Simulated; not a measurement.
```xyz
9

O    -1.5806    0.5251    0.3706
B    -0.3778    1.1642    0.3511
F    -0.3009    2.4590    0.6685
O     0.7522    0.5049    0.0094
Si    0.9184   -1.1028   -0.4162
H    -2.2997    1.1129    0.6308
H     2.3628   -1.3134   -0.6845
H     0.1326   -1.4070   -1.6418
H     0.4816   -1.9891    0.6950
```

Level of theory: RKS PBE0/6-31G* in the program.

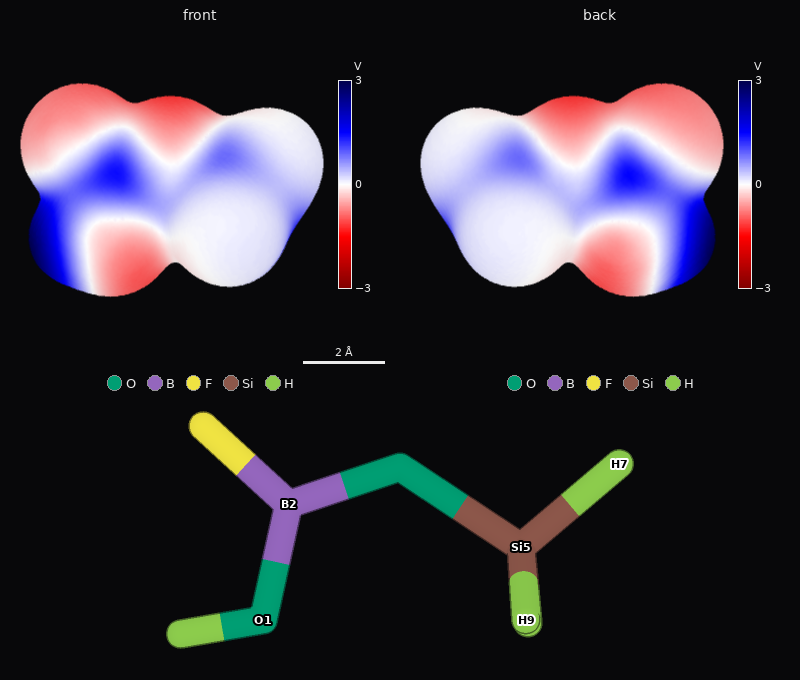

BFH4O2Si. The electrostatic potential painted on the density surface at 0.002 e/bohr³, seen from the front and from behind; red is negative and blue positive. The bare structure is drawn below in the same view.

> Which sites attract a positive test charge, and which a negative one?

A positive charge is drawn to the negative regions and a negative charge to the positive ones. The most negative region (about −1.2 V) lies over O4, the most positive (about +2.9 V) over H6. O4 is a likely acceptor of a hydrogen bond.

The PBE0/6-31G* relaxation behind this (9 atoms in its input) took 33 s on 2 threads of AMD EPYC 9R14 (Zen 4), with a peak memory of 0.21 GiB. The host was shared, so the time is rough. The program was a development build.
